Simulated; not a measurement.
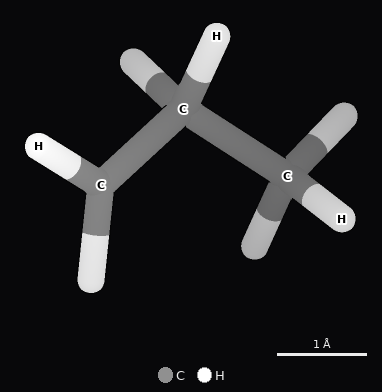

Starting structure of C$_{3}$H$_{7}$ (multiplicity 2). Style: stick. Shown at a tilt.

Level of theory: UKS PBE0-D4/def2-TZVP.

The input:
```yaml
crystal:
  periodic: [false, false, false]
  atoms:
    - {symbol: C, position_ang: [-1.124028, 0.430102, -0.730669]}
    - {symbol: C, position_ang: [0.263954, 0.477258, -0.192524]}
    - {symbol: C, position_ang: [0.621095, -0.692691, 0.731262]}
    - {symbol: H, position_ang: [-1.649064, -0.532828, -0.845976]}
    - {symbol: H, position_ang: [-1.593526, 1.326341, -1.166525]}
    - {symbol: H, position_ang: [0.432823, 1.445693, 0.332816]}
    - {symbol: H, position_ang: [0.998109, 0.502242, -1.040884]}
    - {symbol: H, position_ang: [1.670108, -0.629336, 1.084243]}
    - {symbol: H, position_ang: [-0.038111, -0.713624, 1.623168]}
    - {symbol: H, position_ang: [0.501740, -1.664457, 0.207988]}
basis:
  gaussian: {orbitals: def2-TZVP}
magnetization: {spin_polarized: true, initial_magnetization: 1}
hamiltonian: {xc: pbe0, dispersion: d4}
relax: {f_tol: 0.005, max_steps: 200}
```

Predict the outcome.

The largest move after the best rigid fit is that of H4, 0.071 Å. Largest moves by element: H 0.071 Å, C 0.016 Å. Near-neighbour distances that change, for instance: C2–H7 1.122 → 1.103 Å, C1–H4 1.103 → 1.084 Å, C2–H6 1.115 → 1.097 Å, C3–H10 1.110 → 1.093 Å. Over 8 geometry steps the energy falls by 0.96 kcal/mol. Largest force component: 0.56 eV/Å at the start, 0.0023 eV/Å at the end. The forces were under the threshold at step 3 (counted from 0), but the run went on from there.

The structure at the end:

```xyz
10

C    -1.1093    0.4245   -0.7282
C     0.2694    0.4792   -0.1915
C     0.6152   -0.6896    0.7183
H    -1.6481   -0.5144   -0.7771
H    -1.5626    1.2925   -1.1903
H     0.4222    1.4267    0.3407
H     0.9916    0.5108   -1.0245
H     1.6448   -0.6254    1.0766
H    -0.0443   -0.7154    1.5890
H     0.5041   -1.6403    0.1900
```

The end point in the same view:

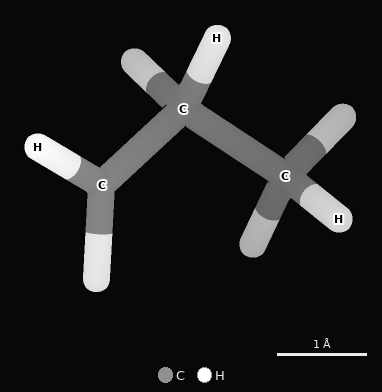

The PBE0-D4/def2-TZVP relaxation behind this (10 atoms in its input) took 19 s of wall time on 4 threads (processor not recorded). The program was a development build.
